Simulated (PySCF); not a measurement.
# Run report: C7H11N, excited-state calculation

C7H11N, computed with TDDFT PBE0/def2-SVPD, vertical, gas phase, core orbitals frozen in the response (PySCF 2.14.0).

The geometry comes from this level: GFN2-xTB.

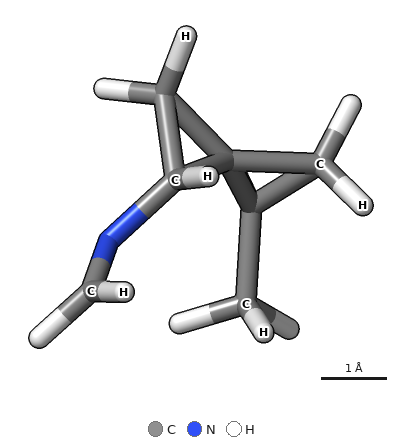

Fig. 1: The structure (stick view, seen at a tilt).

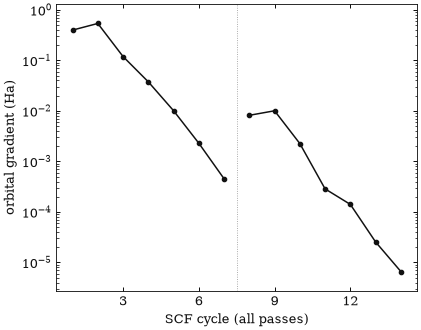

Fig. 2: Convergence of the self-consistent field: orbital gradient against the SCF cycle. The dotted line marks the change from a coarse to the final integration grid. The first 7 cycles use a coarse grid, the final grid takes over at cycle 8, and the field converges after 14 cycles in all.

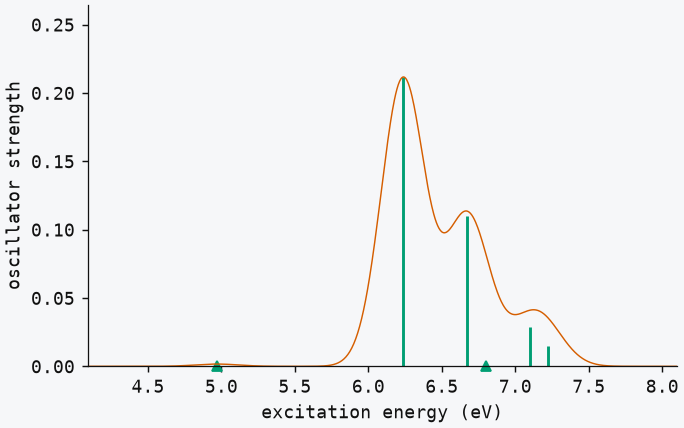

Fig. 3: Computed excitations as sticks (degenerate states added up, dark ones marked on the axis), with a Gaussian envelope of 0.35 eV full width at half maximum, scaled to the tallest. Of the 6 states the lowest lies at 4.97 eV (f = 0.002); the strongest line is at 6.24 eV, or 199 nm (f = 0.212).

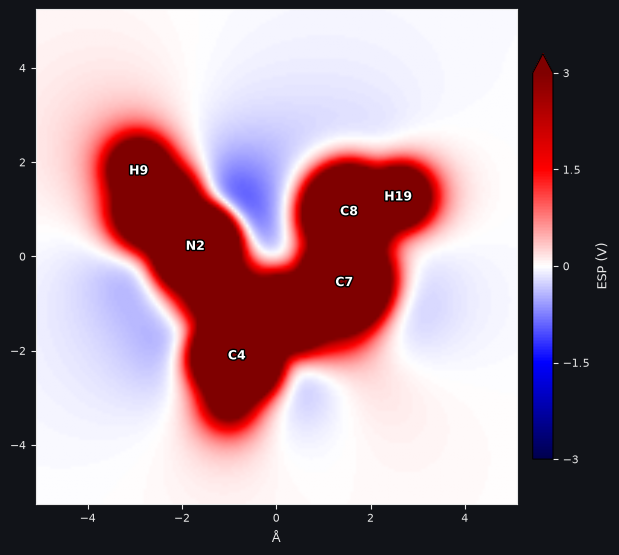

Fig. 4: Electrostatic potential on the plane of atoms C7, C8 and H19. The section cuts through N, C and H sites.

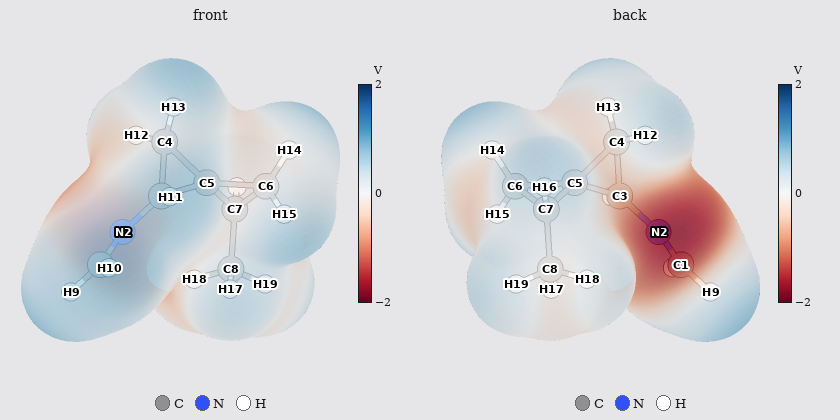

Fig. 5: The electrostatic potential painted on the density surface at 0.002 e/bohr³, seen at a tilt and from behind; the colour scale runs from red (negative) to blue (positive). A positive charge is drawn to the negative regions and a negative charge to the positive ones. Its dipole moment is 1.10 D.

These pictures come from the run below.

### Input
```
{"job": {"kind": "uv", "xc": "PBE0", "basis": "def2-SVPD", "nstates": 6, "ntriplets": 2}, "charge": 0, "multiplicity": 1}
C      2.213369     0.326489    -1.633687
N      1.277550    -0.326908    -1.114297
C      1.178467    -0.458544     0.275165
C      0.557940    -1.754412     0.789746
C     -0.193559    -0.491390     0.859156
C     -0.942171     0.294218     1.866702
C     -1.530668     0.026292     0.496106
C     -1.661912     1.151232    -0.499431
H      2.247036     0.407586    -2.709255
H      3.008825     0.827281    -1.068845
H      1.976495    -0.008080     0.875625
H      0.269767    -2.478040     0.042000
H      0.967965    -2.178443     1.695256
H     -1.354613    -0.224561     2.720656
H     -0.609546     1.298644     2.087175
H     -2.336396    -0.698099     0.447926
H     -0.844598     1.858580    -0.382961
H     -1.629671     0.759064    -1.513701
H     -2.604085     1.678340    -0.358113
```

The first line tells a small driver script what to run in PySCF; the rest is the geometry in Å.

Run as:
```bash
OMP_NUM_THREADS=1 python <driver script> task.json out
```

### The program's output
```
coarse grid: 15488 points
cycle   1  E = -327.3240920378  dE =  1.237e+00  |g| = 3.972e-01  |ddm| = 8.814e+00
cycle   2  E = -327.2965884848  dE =  2.750e-02  |g| = 5.378e-01  |ddm| = 2.386e+00
cycle   3  E = -327.3676330821  dE = -7.104e-02  |g| = 1.191e-01  |ddm| = 1.337e+00
cycle   4  E = -327.3705264684  dE = -2.893e-03  |g| = 3.759e-02  |ddm| = 2.426e-01
cycle   5  E = -327.3708311261  dE = -3.047e-04  |g| = 1.009e-02  |ddm| = 8.987e-02
cycle   6  E = -327.3708556781  dE = -2.455e-05  |g| = 2.291e-03  |ddm| = 3.023e-02
cycle   7  E = -327.3708568827  dE = -1.205e-06  |g| = 4.530e-04  |ddm| = 6.740e-03
final grid: 148544 points
cycle   8  E = -327.4165582014  dE = -5.084e-05  |g| = 8.175e-03  |ddm| = 2.278e-01
cycle   9  E = -327.4165498960  dE =  8.305e-06  |g| = 1.005e-02  |ddm| = 4.456e-02
cycle  10  E = -327.4165754691  dE = -2.557e-05  |g| = 2.256e-03  |ddm| = 2.281e-02
cycle  11  E = -327.4165766322  dE = -1.163e-06  |g| = 2.859e-04  |ddm| = 4.168e-03
cycle  12  E = -327.4165766459  dE = -1.370e-08  |g| = 1.409e-04  |ddm| = 9.689e-04
cycle  13  E = -327.4165766507  dE = -4.801e-09  |g| = 2.545e-05  |ddm| = 4.499e-04
cycle  14  E = -327.4165766508  dE = -1.459e-10  |g| = 6.611e-06  |ddm| = 9.228e-05
converged SCF energy = -327.4165766508

Static polarisability (au): isotropic 90.129, principal 75.710 86.382 108.294

Singlet excitations
state   eV       nm        f      main configurations
  1   4.9693    249.5   0.00167   H->L 0.87, H-1->L 0.10
  2   6.2357    198.8   0.21171   H-1->L 0.82, H->L 0.10
  3   6.6744    185.8   0.10999   H-2->L 0.91
  4   6.7994    182.3   0.00157   H-3->L 0.93
  5   7.1032    174.5   0.02864   H->L+1 0.89
  6   7.2195    171.7   0.01480   H-1->L+1 0.92

Triplet excitations (Tamm-Dancoff, eV): 4.1369 4.4580
```

### Key numbers

- outcome: converged
- total energy: −327.416577 hartree
- HOMO: −7.20 eV
- LUMO: −0.28 eV
- dipole moment: 1.10 D
- mean polarisability: 90.13 a.u.
- lowest singlet excitation: 4.97 eV
- hardware: 1 CPU thread, shared host
- wall time: 56 s
- peak memory: 1.1 GiB

Hardware used: one thread of Arm Neoverse V2. The machine was shared with other jobs.
